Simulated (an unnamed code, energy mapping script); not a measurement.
# CrSe2 in the CdI2 structure: energy mapping under PBE+U (3.5 eV), part 2 of 2

Wanted: the magnetic order of CrSe2 in the CdI2 structure, its couplings and an estimate of its ordering temperature, by PBE+U (3.5 eV).

PBE with U = 3.5 eV on Cr d, ortho-atomic projectors; plane waves, U on orthogonalised atomic orbitals unless named otherwise, collinear spin, no spin–orbit coupling.

So far. Step 4 (Parallel start in cell A (6 atoms)): The run ends ferromagnetic.

## Step 5: Run 2 (compensated +−; cell A, 6 atoms)

This order reverses 4 of the 6 neighbours at 3.55 Å and 0 of the 2 neighbours at 5.44 Å, counted for an average magnetic atom.

input.yaml reads:

```yaml
crystal:
  lattice:
    - [-3.549048734, 0.0, 0.0]
    - [0.0, 0.0, -5.443704913]
    - [0.0, -6.147132726, 0.0]
  atoms:
    - { symbol: Cr, position: [0.5, 0.0, 0.5], spin: 3.0 }
    - { symbol: Cr, position: [0.0, 0.0, 0.0], spin: -3.0 }
    - { symbol: Se, position: [0.500000001, 0.735447344, 0.166666666] }
    - { symbol: Se, position: [0.0, 0.735447344, 0.666666666] }
    - { symbol: Se, position: [0.0, 0.264552656, 0.333333334] }
    - { symbol: Se, position: [0.499999999, 0.264552656, 0.833333334] }
magnetization:
  spin_polarized: true
kpoints:
  mp_grid: { grid: [9, 6, 5] }
hamiltonian:
  xc: pbe
  hubbard:
    sites:
      - { species: Cr, l: d, u_eff: 3.5 }
      - { site: 0, l: d, u_eff: 3.5, starting_ns: [{ spin: up, occupation_matrix: cr1_major }, { spin: down, occupation_matrix: cr1_minor }] }
      - { site: 1, l: d, u_eff: 3.5, starting_ns: [{ spin: up, occupation_matrix: cr1_minor }, { spin: down, occupation_matrix: cr1_major }] }
    projectors: ortho-atomic
    occupation_matrices:
      cr1_major:
        matrix:
          - [0.969, 0.0, 0.0, 0.0, 0.0]
          - [0.0, 0.712, 0.0, 0.0, -0.167]
          - [0.0, 0.0, 0.712, -0.167, 0.0]
          - [0.0, 0.0, -0.167, 0.856, 0.0]
          - [0.0, -0.167, 0.0, 0.0, 0.856]
      cr1_minor:
        matrix:
          - [0.064, 0.0, 0.0, 0.0, 0.0]
          - [0.0, 0.203, 0.0, 0.0, 0.097]
          - [0.0, 0.0, 0.203, 0.097, 0.0]
          - [0.0, 0.0, 0.097, 0.135, 0.0]
          - [0.0, 0.097, 0.0, 0.0, 0.135]
scf:
  occupations: { method: fermi_dirac, width: 0.05 }
output:
  eigenvalues: true
  write_density: true
  write_potential: true
  elf: true
  volumetric_format: npy
```

Started as:

```sh
dft run input.yaml --threads 4 --pin off --max-ram 8192MiB --backend cpu --events-out ev --progress --plain --runs-dir out
```

Numbers of over 12 decimals in the logs are rounded to 6 here.

Log:

```text
[...]
Crystal: 6 atoms, lattice volume = 118.762 Å³
Basis set: ecut = 420 eV, 2313 PW (Γ)
Bands: 59, of which v1, the nominal top of the filled ones, is band 46 counted from 1 (45 counted from 0)
Symmetry: 4 space group operations
[...]
k-points: 80 of 270
[...]
Starting moments: Σ|m| = 6 μB on 2 of 6 sites
Starting magnetic order: antiferromagnet; a translation exchanges its spin sublattices: spin-degenerate at every k-point
[...]
the translation (0.5, 0, 0.5) carries every atom to within crystal.symmetry.tolerance of an atom of its element with the starting moment reversed, but both spin channels are solved: the dense FFT box has an odd point count along it
SCF iter   1: F=—  HF=-28629.598274 eV  |F-HF|=—  |Δ(HF+E_count)|=         —  Δρ=2.75e-2 (↑2.75e-2 ↓2.75e-2)  dr2=3.41e0  dr2_m=3.89e-1  M=-0.000 μB ∫|m|=7.050 μB  β_m=1.00  ethr=3.10e-3  ⟨swp⟩=5.2  Hψ=30148  notcnv=0  defer=118
[...]
SCF iter  15: F=-28629.618095 eV  HF=-28629.618095 eV  |F-HF|=6.21e-8  |Δ(HF+E_count)|=   2.59e-8  Δρ=5.00e-6 (↑3.06e-6 ↓5.00e-6)  dr2=8.04e-8  dr2_m=6.28e-9  M=-0.000 μB ∫|m|=7.376 μB  ethr=1.09e-10  ⟨swp⟩=7.3  Hψ=35267  notcnv=0
SCF 1 converged in 15 iterations: F = -28629.618095 eV  dr2 = 8.04e-8
[...]
SCF converged after 15 iterations
Magnetization: -0.0000 μB (46.0000 up, 46.0000 down)
Absolute magnetization: 7.3686 μB (∫|ρ↑−ρ↓|, with the PAW one-centre terms)
[...]
Per-site moments (μB) at R_I (Å): [(2.970014, 1.033113), (-2.970026, 1.033113), (0.074906, 1.033113), (-0.074905, 1.033113), (-0.074905, 1.033113), (0.074906, 1.033113)]
Free energy (F): -28629.618095 eV
[...]
Internal energy: -28629.592723 eV  (E = F + TS)
E sigma→0 (E₀):  -28629.605409 eV
Entropy (-TS):   -0.025372 eV (-4.229 meV/atom)
Fermi energy:    10.252967 eV
[...]
--- Specified on-site occupations, and those of the state reported ---
  electrons in the specified blocks: 9.6900 specified, 9.6704 found
[...]
--- Band table (eV; the first three rows and the last of 160) ---
  k-point 0 ↑: bands = [... 42 lower, 8.9331, 9.4004, 11.0771, 11.0803, 11.7349, 12.3578, 12.5731, 13.2739, ... 9 higher]
  k-point 1 ↑: bands = [... 42 lower, 9.1255, 9.4870, 10.3413, 10.8037, 11.4109, 12.5220, 12.7702, 13.2806, ... 9 higher]
  k-point 2 ↑: bands = [... 42 lower, 9.1866, 9.7860, 9.8718, 10.2807, 10.6848, 12.7424, 13.0351, 13.2857, ... 9 higher]
  k-point 79 ↓: bands = [... 42 lower, 9.0805, 9.2777, 9.5609, 9.7030, 9.8686, 12.3074, 12.4626, 13.9406, ... 9 higher]
Occupation matrices written to <dir>
```

Run time: 27 s. Hardware: 4 threads of Arm Neoverse V1, shared host; peak memory 1.1 GiB.

Spin moment in the sphere by atom:

```
atom  spin moment in the sphere (μB)
 Cr1                            2.97
 Cr2                           -2.97
 Se3                            0.07
 Se4                           -0.07
 Se5                           -0.07
 Se6                            0.07
```

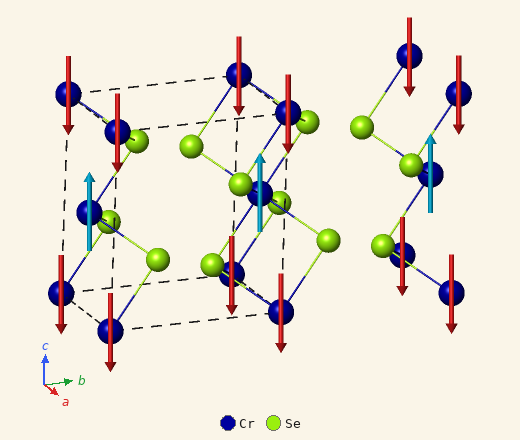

Spin moment in the sphere as arrows, the longest 2.97 μB. Up and down stand for the sign. Arrows give size and sign along the axis of quantisation, drawn up and down the page. The two directions have two colours. 1×2×1 cells are drawn. Some periodic images of atoms are drawn too.

The run ends antiferromagnetic, 69.01 meV a magnetic atom above the parallel order of its cell (energies taken at zero occupation width, not the printed F).

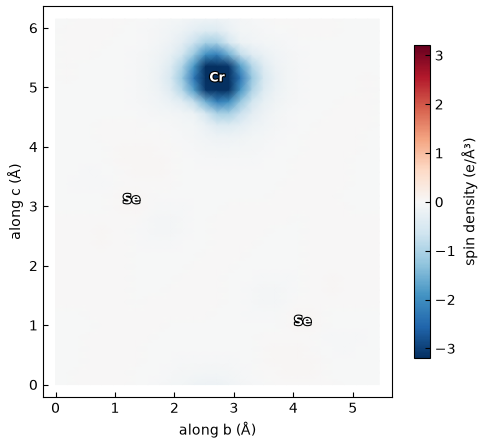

Spin density in the bc plane at fractional x = 0.000, with atoms of Cr and Se within 0.2 Å of it. The map starts off the cell's origin, so that atoms lie inside it.

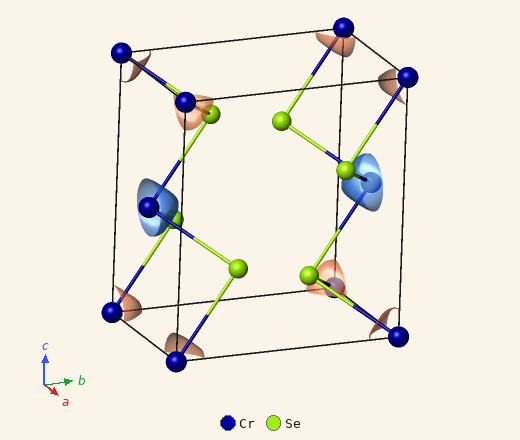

Surfaces of spin density = ±0.79 e/Å³, which hold about 50 % of the integral of its size. The two colours are the two signs.

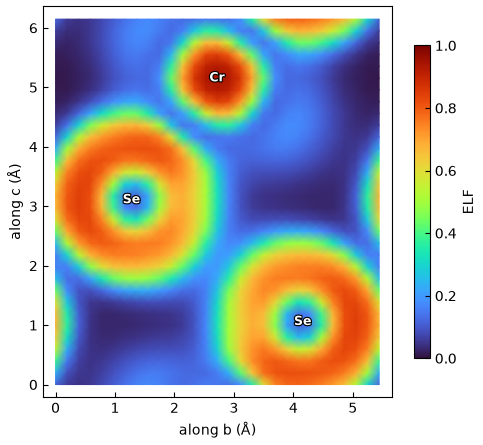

ELF in the bc plane at fractional x = 0.000, with atoms of Cr and Se within 0.2 Å of it. It is the smooth field of the valence electrons, not physical close to the nuclei. The map starts off the cell's origin, so that atoms lie inside it.

## Step 6: Run 3 (parallel; cell B, 6 atoms)

The parallel order again, as the reference for this cell.

This run holds the same structure in another cell (b 5.444 → 3.549 Å, c 6.147 → 10.887 Å, γ 90.0 → 120.0°).

input.yaml reads:

```yaml
crystal:
  lattice:
    - [3.549048734, 0.0, 0.0]
    - [-1.774524367, 3.073566363, 0.0]
    - [0.0, 0.0, 10.887409826]
  atoms:
    - { symbol: Cr, position: [0.0, 0.0, 0.0], spin: 3.0 }
    - { symbol: Cr, position: [0.0, 0.0, 0.5], spin: 3.0 }
    - { symbol: Se, position: [0.333333333, 0.666666667, 0.132276328] }
    - { symbol: Se, position: [0.333333333, 0.666666667, 0.632276328] }
    - { symbol: Se, position: [0.666666667, 0.333333333, 0.367723672] }
    - { symbol: Se, position: [0.666666667, 0.333333333, 0.867723672] }
magnetization:
  spin_polarized: true
kpoints:
  mp_grid: { grid: [10, 10, 3] }
hamiltonian:
  xc: pbe
  hubbard:
    sites:
      - { species: Cr, l: d, u_eff: 3.5 }
      - { site: 0, l: d, u_eff: 3.5, starting_ns: [{ spin: up, occupation_matrix: cr1_major }, { spin: down, occupation_matrix: cr1_minor }] }
      - { site: 1, l: d, u_eff: 3.5, starting_ns: [{ spin: up, occupation_matrix: cr1_major }, { spin: down, occupation_matrix: cr1_minor }] }
    projectors: ortho-atomic
    occupation_matrices:
      cr1_major:
        matrix:
          - [0.969, 0.0, 0.0, 0.0, 0.0]
          - [0.0, 0.712, 0.0, 0.0, -0.167]
          - [0.0, 0.0, 0.712, -0.167, 0.0]
          - [0.0, 0.0, -0.167, 0.856, 0.0]
          - [0.0, -0.167, 0.0, 0.0, 0.856]
      cr1_minor:
        matrix:
          - [0.064, 0.0, 0.0, 0.0, 0.0]
          - [0.0, 0.203, 0.0, 0.0, 0.097]
          - [0.0, 0.0, 0.203, 0.097, 0.0]
          - [0.0, 0.0, 0.097, 0.135, 0.0]
          - [0.0, 0.097, 0.0, 0.0, 0.135]
scf:
  occupations: { method: fermi_dirac, width: 0.05 }
output:
  eigenvalues: true
```

Log:

```text
[...]
Crystal: 6 atoms, lattice volume = 118.762 Å³
Basis set: ecut = 420 eV, 2287 PW (Γ)
Bands: 59, of which v1, the nominal top of the filled ones, is band 46 counted from 1 (45 counted from 0)
Symmetry: 24 space group operations
[...]
k-points: 36 of 300
[...]
Starting moments: Σ|m| = 6 μB on 2 of 6 sites
[...]
k-point 1 ↑: bands = [... 42 lower, 8.3425, 8.4275, 10.2647, 10.8975, 10.8975, 11.1156, 11.1156, 11.3299, ... 9 higher]
  k-point 2 ↑: bands = [... 42 lower, 8.3953, 8.7367, 9.2460, 10.5510, 10.8021, 10.9867, 11.0338, 11.4962, ... 9 higher]
  k-point 35 ↓: bands = [... 42 lower, 9.0030, 9.2517, 13.9076, 14.0389, 14.0442, 14.1321, 14.3176, 14.4614, ... 9 higher]
Occupation matrices written to <dir>
[key lines of the parts left out:]
SCF converged after 14 iterations
Magnetization: 5.1077 μB (48.5539 up, 43.4461 down)
Free energy (F): -28629.757738 eV
Fermi energy:    10.191778 eV
```

It took 9.4 s on 4 threads; peak memory 0.76 GiB; 36 s of CPU time.

The run ends ferromagnetic. For each magnetic atom its energy differs from the parallel run of the first cell by -1.53 meV, an error that one common reference would have brought in.

## Step 7: Order 4: compensated +−, cell B of 6 atoms

This order reverses 0 of the 6 neighbours at 3.55 Å and 2 of the 2 neighbours at 5.44 Å, counted for an average magnetic atom.

input.yaml: that of step 6 with these lines changed.

```diff
@@ -7,3 +7,3 @@
     - { symbol: Cr, position: [0.0, 0.0, 0.0], spin: 3.0 }
-    - { symbol: Cr, position: [0.0, 0.0, 0.5], spin: 3.0 }
+    - { symbol: Cr, position: [0.0, 0.0, 0.5], spin: -3.0 }
     - { symbol: Se, position: [0.333333333, 0.666666667, 0.132276328] }
@@ -22,3 +22,3 @@
       - { site: 0, l: d, u_eff: 3.5, starting_ns: [{ spin: up, occupation_matrix: cr1_major }, { spin: down, occupation_matrix: cr1_minor }] }
-      - { site: 1, l: d, u_eff: 3.5, starting_ns: [{ spin: up, occupation_matrix: cr1_major }, { spin: down, occupation_matrix: cr1_minor }] }
+      - { site: 1, l: d, u_eff: 3.5, starting_ns: [{ spin: up, occupation_matrix: cr1_minor }, { spin: down, occupation_matrix: cr1_major }] }
     projectors: ortho-atomic
```

Log:

```text
[...]
Crystal: 6 atoms, lattice volume = 118.762 Å³
Basis set: ecut = 420 eV, 2287 PW (Γ)
Bands: 59, of which v1, the nominal top of the filled ones, is band 46 counted from 1 (45 counted from 0)
Symmetry: 12 space group operations
[...]
k-points: 36 of 300
[...]
Starting moments: Σ|m| = 6 μB on 2 of 6 sites
[...]
k-point 1 ↑: bands = [... 42 lower, 10.6299, 10.6299, 11.0538, 11.0538, 11.1062, 13.0988, 13.0988, 13.6498, ... 9 higher]
  k-point 2 ↑: bands = [... 42 lower, 10.0592, 10.3934, 10.7421, 10.9857, 11.4324, 12.7269, 13.0037, 13.6292, ... 9 higher]
  k-point 35 ↓: bands = [... 42 lower, 8.3172, 8.4803, 8.6395, 9.3191, 9.7627, 12.1072, 12.3122, 14.2050, ... 9 higher]
Occupation matrices written to <dir>
[key lines of the parts left out:]
SCF converged after 14 iterations
Magnetization: -0.0000 μB (46.0000 up, 46.0000 down)
Free energy (F): -28629.785055 eV
Fermi energy:    10.264706 eV
```

Run time: 9.9 s. Hardware: 4 threads; peak memory 0.77 GiB; 39 s of CPU time.

The run ends antiferromagnetic, 12.72 meV a magnetic atom below the parallel order of its cell (energies taken at zero occupation width, not the printed F).

## Step 8: From energies to couplings

Each energy difference is a sum of couplings weighted by the pairs that the order reverses. A few near shells are fitted to the differences by least squares. Energies are those extrapolated to zero occupation width, not the free energies F.

Energies from the parallel order of the same cell:

```
                   order  atoms  energy (meV a magnetic atom)  moments (μB)  moments kept as typed  opposed neighbours at 3.55, 5.44 Å
      parallel in cell A      6                          0.00          3.00                    yes                                0, 0
compensated +− in cell A      6                         69.01          2.97                    yes                                4, 0
      parallel in cell B      6                          0.00          3.00                    yes                                0, 0
compensated +− in cell B      6                        -12.72          3.08                    yes                                0, 2
```

The Heisenberg fit (each pair counts twice, positive J is ferromagnetic):

```
 pair  distance (Å)  neighbours  J (meV)
Cr–Cr          3.55           6     8.63
Cr–Cr          5.44           2    -3.18
```

These orders cannot tell some unfitted shells from fitted ones: the value at 3.55 Å holds J(3.55) + J(6.15) + 2 J(6.50) + 2 J(8.21) and the value at 5.44 Å holds J(5.44) + 6 J(6.50) + 6 J(8.21); other unfitted shells add to the values wholly or in part. No temperature is drawn.

## Step 9: Summary of results

| Property | Result |
| --- | --- |
| lowest order tried | compensated +− in cell B |
| largest fitted value (a combination of shells), Cr–Cr at 3.55 Å | 8.63 meV |

What this shows: Of the orders tried, CrSe2 in the CdI2 structure prefers the order “compensated +− in cell B” under PBE+U (3.5 eV), with 0 of 6 neighbours at 3.55 Å and 2 of 2 neighbours at 5.44 Å opposed. Orders that were not tried, spirals among them, may lie lower. The largest fitted value is 8.6 meV, at 3.55 Å. It is a combination of shells that these orders cannot split, so neither its size nor its sign can be laid on that pair alone. The orders also reverse pairs at 6.15 and 6.50 Å, which are not fitted, so the fitted values hold their part too. No fitted order reverses the pairs at 7.10 Å, so their coupling is unknown and is set to zero in the model. 2 energy differences fix 2 couplings with none to spare, so the fit tests nothing. In the fitted orders moments change by up to 2.5 % against the parallel run of the same cell, so their size stays put. Every order is gapless on its mesh at this level. In a metal exchange reaches farther, and a short model of fixed moments is less apt; where the compound is in fact an insulator, these couplings come from a wrongly metallic state. With a near shell that the orders cannot separate, no temperature is given. The cell was built from a prototype and relaxed; a distortion that needs a larger cell, or another structure that the compound may prefer, is not captured.

[Logs and program files are shortened in this print: banners, set-up blocks, solver, clock and traceback lines can be left out without a mark of their own.]

[Logs are printed without paths, hosts, clocks, repeated set-up lines and the standing remarks that a program may print on its own settings, such as how far it seeks lower states.]

[Hosts, paths, dates, database ids (printed as entryN), source tags and the programs' standing remarks are cut or masked in the printed files.]

[Where a cell is said to come from a database of computed structures, the database is the Materials Project.]
